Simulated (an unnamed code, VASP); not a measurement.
## Cross-check of AgF between VASP and the unnamed code

Aim: how closely do two programs agree when they are given the same cell, functional and k mesh? The cell is generated by rule, not measured, and may not be a known phase. The cell is taken from a series of runs on this material, whose earlier steps may have relaxed or scaled it; both programs get it as it stands.

Program: the unnamed code. Level of theory: plane waves, with VASP 6.6.1 beside it; relaxation of cell and atoms at LDA. Results are calculated unless marked as measured.

The structure was built from a prototype and need not be the compound's stable phase.

### 1. The structure

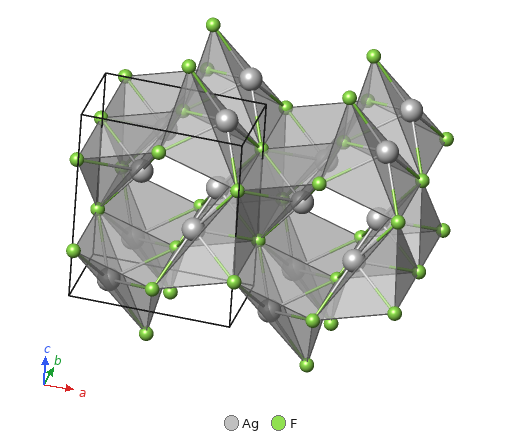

Start, viewed from a free direction; silver light grey, fluorine green. 2×2×1 cells are drawn. Some periodic images of atoms are drawn too.

Structure file:

```cif
data_structure
_symmetry_space_group_name_H-M 'P 1'
_symmetry_Int_Tables_number 1
_cell_length_a 5.4036
_cell_length_b 2.8557
_cell_length_c 6.7825
_cell_angle_alpha 90.000
_cell_angle_beta 90.000
_cell_angle_gamma 90.000
_cell_volume 104.66
loop_
_atom_site_label
_atom_site_type_symbol
_atom_site_fract_x
_atom_site_fract_y
_atom_site_fract_z
_atom_site_occupancy
Ag1 Ag 0.70492 0.25000 0.43136 1
Ag2 Ag 0.79508 0.75000 0.93136 1
Ag3 Ag 0.29508 0.75000 0.56864 1
Ag4 Ag 0.20492 0.25000 0.06864 1
F5 F 0.95840 0.25000 0.68726 1
F6 F 0.54160 0.75000 0.18726 1
F7 F 0.04160 0.75000 0.31274 1
F8 F 0.45840 0.25000 0.81274 1
```

### 2. VASP: relaxation of cell and atoms, LDA

The relaxed volume is the usual yardstick between codes: its relative difference is about their pressure difference at one cell divided by the bulk modulus.

Lines of VASP's logs that name or quote its potential files are left out.

INCAR reads:

```
SYSTEM = AgF
PREC = Accurate
ENCUT = 600
EDIFF = 1E-07
NELM = 120
ISMEAR = 1
SIGMA = 0.15
LREAL = .FALSE.
ALGO = Normal
GGA = CA
NBANDS = 44
LASPH = .TRUE.
LORBIT = 11
LWAVE = .FALSE.
LCHARG = .FALSE.
ISIF = 3
IBRION = 2
NSW = 80
EDIFFG = -0.005
GGA_COMPAT = .FALSE.
NELMIN = 4
KPAR = 2
```

POSCAR reads:

```
AgF
1.0
    5.4035790000      0.0000000000      0.0000000000
    0.0000000000      2.8557320000      0.0000000000
    0.0000000000      0.0000000000      6.7825140000
Ag F
4 4
Direct
    0.7049163156      0.2500000000      0.4313562788
    0.7950837769      0.7500000000      0.9313562788
    0.2950836844      0.7500000000      0.5686437212
    0.2049162231      0.2500000000      0.0686437212
    0.9583970180      0.2500000000      0.6872612427
    0.5416030746      0.7500000000      0.1872612427
    0.0416029820      0.7500000000      0.3127387573
    0.4583969254      0.2500000000      0.8127387573
```

KPOINTS reads:

```
Automatic mesh
0
Gamma
6 12 6
0 0 0
```

Potentials, in the order of the species: Ag and F (LDA family, release 64).

On the command line:

```bash
> mpirun -np 2 vasp_std
```

Numbers of over 12 decimals in the logs are rounded to 6 here.

Log:

```text
[banner, memory and clock lines left out]
running    2 mpi-ranks, on    1 nodes
 distrk:  each k-point on    1 cores,    2 groups
 distr:  one band on    1 cores,    1 groups

 POSCAR found type information on POSCAR AgF
 POSCAR found :  2 types and       8 ions
 LDA part: xc-table for (Slater(with rela. corr.)+CA(PZ))
 , standard interpolation
 POSCAR, INCAR and KPOINTS ok, starting setup
 FFT: planning ... GRIDC
 FFT: planning ... GRID_SOFT
 FFT: planning ... GRID
 WAVECAR not read
 entering main loop
       N       E                     dE             d eps       ncg     rms          rms(c)
DAV:   1     0.644411368118E+03    0.64441E+03   -0.43069E+04  9856   0.185E+03
DAV:   2     0.632432488676E+01   -0.63809E+03   -0.61600E+03 10660   0.432E+02
DAV:   3    -0.343438190954E+02   -0.40668E+02   -0.40244E+02 10964   0.111E+02
DAV:   4    -0.347553030927E+02   -0.41148E+00   -0.41095E+00 10488   0.118E+01
DAV:   5    -0.347574910283E+02   -0.21879E-02   -0.21878E-02 10384   0.875E-01    0.151E+01
DAV:   6    -0.316036024233E+02    0.31539E+01   -0.13893E+01 11352   0.298E+01    0.115E+01
DAV:   7    -0.315145468284E+02    0.89056E-01   -0.15044E+00  9916   0.100E+01    0.775E+00
DAV:   8    -0.315045879275E+02    0.99589E-02   -0.86401E-01 10176   0.608E+00    0.241E+00
DAV:   9    -0.314432948970E+02    0.61293E-01   -0.15564E-01 12108   0.359E+00    0.620E-01
DAV:  10    -0.314435149348E+02   -0.22004E-03   -0.30694E-02 10064   0.106E+00    0.121E-01
DAV:  11    -0.314435294124E+02   -0.14478E-04   -0.24999E-04 10580   0.116E-01    0.631E-02
DAV:  12    -0.314434915181E+02    0.37894E-04   -0.11186E-04 10248   0.705E-02    0.324E-02
DAV:  13    -0.314434898537E+02    0.16644E-05   -0.66381E-06 10160   0.158E-02    0.166E-02
DAV:  14    -0.314434887241E+02    0.11296E-05   -0.39073E-06 10608   0.148E-02    0.233E-03
DAV:  15    -0.314434887294E+02   -0.52623E-08   -0.26415E-07  7116   0.343E-03
   1 F= -.31443489E+02 E0= -.31447767E+02  d E =-.314435E+02
[... from here on, the cycles between the ionic steps are left out ...]
   2 F= -.31443653E+02 E0= -.31447906E+02  d E =-.164426E-03
   3 F= -.31443656E+02 E0= -.31447911E+02  d E =-.166811E-03
   4 F= -.31443715E+02 E0= -.31447975E+02  d E =-.593325E-04
  16 F= -.31444602E+02 E0= -.31448654E+02  d E =-.178388E-03
  17 F= -.31444683E+02 E0= -.31448744E+02  d E =-.810143E-04
  18 F= -.31444867E+02 E0= -.31448960E+02  d E =-.264260E-03
  19 F= -.31444850E+02 E0= -.31449019E+02  d E =-.247370E-03
  20 F= -.31444923E+02 E0= -.31449050E+02  d E =-.320487E-03
  21 F= -.31444968E+02 E0= -.31449106E+02  d E =-.455128E-04
  22 F= -.31445055E+02 E0= -.31449227E+02  d E =-.132572E-03
  23 F= -.31445007E+02 E0= -.31449247E+02  d E =-.838181E-04
  24 F= -.31445072E+02 E0= -.31449267E+02  d E =-.149298E-03
 curvature:  -1.40 expect dE=-0.597E-04 dE for cont linesearch -0.980E-08
 trial: gam= 1.08517 g(F)=  0.141E-04 g(S)=  0.285E-04 ort =-0.644E-06 (trialstep = 0.133E+01)
 search vector abs. value=  0.111E-03
 bond charge predicted
       N       E                     dE             d eps       ncg     rms          rms(c)
DAV:   1    -0.314453349803E+02   -0.26268E-03   -0.64583E-02  9856   0.152E+00    0.137E-01
DAV:   2    -0.314451324639E+02    0.20252E-03   -0.24829E-03 10400   0.291E-01    0.367E-02
DAV:   3    -0.314451139337E+02    0.18530E-04   -0.38977E-05 10172   0.669E-02    0.254E-02
DAV:   4    -0.314451102239E+02    0.37098E-05   -0.13161E-05 10548   0.228E-02    0.129E-02
DAV:   5    -0.314451098936E+02    0.33027E-06   -0.39418E-06 10932   0.166E-02    0.425E-03
DAV:   6    -0.314451095749E+02    0.31866E-06   -0.10015E-06 10740   0.111E-02    0.131E-03
DAV:   7    -0.314451095959E+02   -0.20953E-07   -0.24497E-07  7476   0.286E-03
  25 F= -.31445110E+02 E0= -.31449318E+02  d E =-.373960E-04
 trial-energy change:   -0.000037  1 .order   -0.000037   -0.000056   -0.000019
 step:   1.9906(harm=  1.9906)  dis= 0.00183  next Energy=   -31.445114 (dE=-0.418E-04)
 reached required accuracy - stopping structural energy minimisation
```

OUTCAR, selected parts (step 2):

```text
ion  position               nearest neighbor table
   1  0.705  0.250  0.431-   5 2.21   6 2.36   6 2.36   7 2.45   7 2.45   3 2.79   3 2.79
   2  0.795  0.750  0.931-   6 2.21   5 2.36   5 2.36   8 2.45   8 2.45   4 2.79   4 2.79
   3  0.295  0.750  0.569-   7 2.21   8 2.36   8 2.36   5 2.45   5 2.45   1 2.79   1 2.79
   4  0.205  0.250  0.069-   8 2.21   7 2.36   7 2.36   6 2.45   6 2.45   2 2.79   2 2.79
   5  0.958  0.250  0.687-   1 2.21   2 2.36   2 2.36   3 2.45   3 2.45
   6  0.542  0.750  0.187-   2 2.21   1 2.36   1 2.36   4 2.45   4 2.45
   7  0.042  0.750  0.313-   3 2.21   4 2.36   4 2.36   1 2.45   1 2.45
   8  0.458  0.250  0.813-   4 2.21   3 2.36   3 2.36   2 2.45   2 2.45

  LATTYP: Found a simple orthorhombic cell.
 ALAT       =     2.8557320000
 B/A-ratio  =     1.8921870119
 C/A-ratio  =     2.3750527010

 Subroutine GETGRP returns: Found  8 space group operations
 (whereof  2 operations were pure point group operations)

The static configuration has the point symmetry S_2 .
 The point group associated with its full space group is D_2h.

 Found    112 irreducible k-points:

   k-points           NKPTS =    112   k-points in BZ     NKDIM =    112   number of bands    NBANDS=     44

   dimension x,y,z NGX =    48 NGY =   24 NGZ =   54
   dimension x,y,z NGXF=    96 NGYF=   48 NGZF=  108

   ENCUT  =  600.0 eV  44.10 Ry    6.64 a.u.  10.79  5.70 13.55*2*pi/ulx,y,z

   NELECT =      72.0000    total number of electrons

 k-points in reciprocal lattice and weights: Automatic mesh
   0.00000000  0.00000000  0.00000000       0.002
   0.16666667  0.00000000  0.00000000       0.005
   0.33333333  0.00000000  0.00000000       0.005
   0.50000000  0.00000000  0.00000000       0.002
   0.00000000  0.08333333  0.00000000       0.005
   0.16666667  0.08333333  0.00000000       0.009
   0.33333333  0.08333333  0.00000000       0.009
   0.50000000  0.08333333  0.00000000       0.005
   0.00000000  0.16666667  0.00000000       0.005
[...]
0.33333333  0.50000000  0.50000000       0.005
   0.50000000  0.50000000  0.50000000       0.002

 average (electrostatic) potential at core
       1 -72.7792       2 -72.7792       3 -72.7792       4 -72.7792       5 -74.0378
       6 -74.0378       7 -74.0378       8 -74.0378

 E-fermi :   4.1954

 k-point     1 :       0.0000    0.0000    0.0000
  band No.  band energies     occupation
    ...
     33       3.5135      2.00000
     34       3.7139      2.00006
     35       3.7298      2.00010
     36       3.7586      2.00030
     37       4.1348      1.62590
     38       6.9190     -0.00000
     39       9.2359      0.00000
     40      10.6873      0.00000
     41      10.9305      0.00000
     42      11.5350      0.00000
    ...

 k-point     2 :       0.1667    0.0000    0.0000
  band No.  band energies     occupation
    ...
     33       3.3781      2.00000
     34       3.6719      2.00001
     35       3.8321      2.00326
     36       3.8459      2.00479
     37       4.2217      0.70788
     38       6.7294     -0.00000
     39       9.4896      0.00000
     40       9.8967      0.00000
     41      10.2894      0.00000
     42      12.6267      0.00000
    ...

 k-point     3 :       0.3333    0.0000    0.0000
  band No.  band energies     occupation
    ...
     32       3.4187      2.00000
     33       3.4835      2.00000
     34       3.6639      2.00001
     35       3.9190      2.02572
     36       4.0047      2.07029
     37       4.5559     -0.00352
     38       6.1629     -0.00000
     39       9.3059      0.00000
     40       9.5629      0.00000
     41      10.1883      0.00000
    ...

  Total        0.0006857     -0.0210893      0.0347738      0.0000000      0.0000000      0.0000000
  in kB        0.0105506     -0.3245160      0.5350876      0.0000000      0.0000000      0.0000000
  external PRESSURE =       0.0737074 kB  Pullay stress =       0.0000000 kB

  energy-cutoff  :      600.00
  volume of cell :      104.12
      direct lattice vectors                 reciprocal lattice vectors
     5.449282541 -0.000000000  0.000000000     0.183510397 -0.000000000  0.000000000
     0.000000000  2.862854562  0.000000000     0.000000000  0.349301712  0.000000000
     0.000000000  0.000000000  6.674191131     0.000000000  0.000000000  0.149830890

 POSITION                                       TOTAL-FORCE (eV/Angst)
 -----------------------------------------------------------------------------------
      3.84465      0.71571      2.90475         0.000734     -0.000000     -0.000565
      4.32928      2.14714      6.24185        -0.000734      0.000000     -0.000565
      1.60464      2.14714      3.76944        -0.000734      0.000000      0.000565
      1.12000      0.71571      0.43234         0.000734     -0.000000      0.000565
      5.26749      0.71571      4.61095         0.001285     -0.000000      0.003791
      2.90643      2.14714      1.27386        -0.001285      0.000000      0.003791
      0.18179      2.14714      2.06324        -0.001285      0.000000     -0.003791
      2.54285      0.71571      5.40033         0.001285     -0.000000     -0.003791
 -----------------------------------------------------------------------------------
    total drift:                               -0.002018     -0.000000      0.001458

  FREE ENERGIE OF THE ION-ELECTRON SYSTEM (eV)
  ---------------------------------------------------
  free  energy   TOTEN  =       -31.4451095959 eV

  energy  without entropy=      -31.4577354679  energy(sigma->0) =      -31.44931822

 reached required accuracy - stopping structural energy minimisation

 total charge
# of ion       s       p       d       tot
------------------------------------------
    1        0.243   0.201   9.304   9.747
    2        0.243   0.201   9.304   9.747
    3        0.243   0.201   9.304   9.747
    4        0.243   0.201   9.304   9.747
    5        1.731   4.273   0.000   6.004
    6        1.731   4.273   0.000   6.004
    7        1.731   4.273   0.000   6.004
    8        1.731   4.273   0.000   6.004
--------------------------------------------------
tot          7.896  17.894  37.214  63.004

[... 3 further parts left out ...]
```

CONTCAR:

```
AgF
   1.00000000000000
     5.4492825412289525   -0.0000000000000000    0.0000000000000000
     0.0000000000000000    2.8628545622796318    0.0000000000000000
     0.0000000000000000    0.0000000000000000    6.6741911310858262
  Ag              F
     4     4
Direct
     0.7055323807171384    0.2500000000000000    0.4352219283719616
     0.7944677117828639    0.7500000000000000    0.9352219283719616
     0.2944676192828615    0.7500000000000000    0.5647780716280384
     0.2055322882171362    0.2500000000000000    0.0647780716280384
     0.9666399586614258    0.2500000000000000    0.6908631193931982
     0.5333601339385712    0.7500000000000000    0.1908631193931982
     0.0333600413385743    0.7500000000000000    0.3091368806068017
     0.4666398660614287    0.2500000000000000    0.8091368806068018
```

(Part 1 of 2 ends here.)

[Lines on the potential files, build, host, timing and source positions are cut from VASP's logs without a mark.]

[Logs are printed without paths, hosts, clocks, repeated set-up lines and the standing remarks that a program may print on its own settings, such as how far it seeks lower states.]

[Hosts, paths, dates, database ids (printed as entryN), source tags and the programs' standing remarks are cut or masked in the printed files.]
